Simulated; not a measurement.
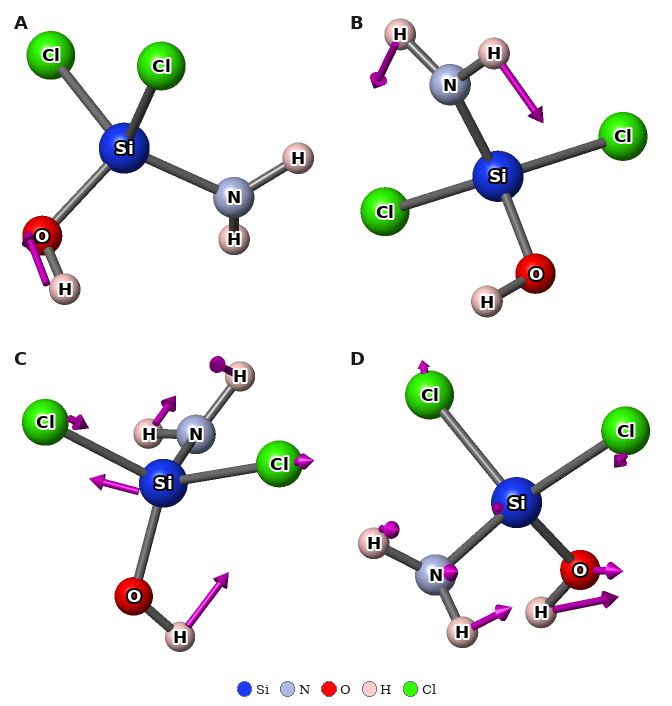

4 normal modes of one molecule or complex, as arrows. Harmonic vibrations computed with RKS PBE0-D4/def2-TZVP at a stationary point of the same level.

Match the panels to the wavenumbers 291 cm⁻¹, 586 cm⁻¹, 1576 cm⁻¹, 3905 cm⁻¹.

Answer. A: 3905 cm⁻¹, O–H stretching
B: 1576 cm⁻¹, angle bending
C: 586 cm⁻¹
D: 291 cm⁻¹, angle bending

Timing: the PBE0-D4/def2-TZVP vibrational analysis behind this (8 atoms in its input) took 1.7 min on 4 threads of virtual AMD Turin. The host was shared, so the time is rough. The program was a development build.
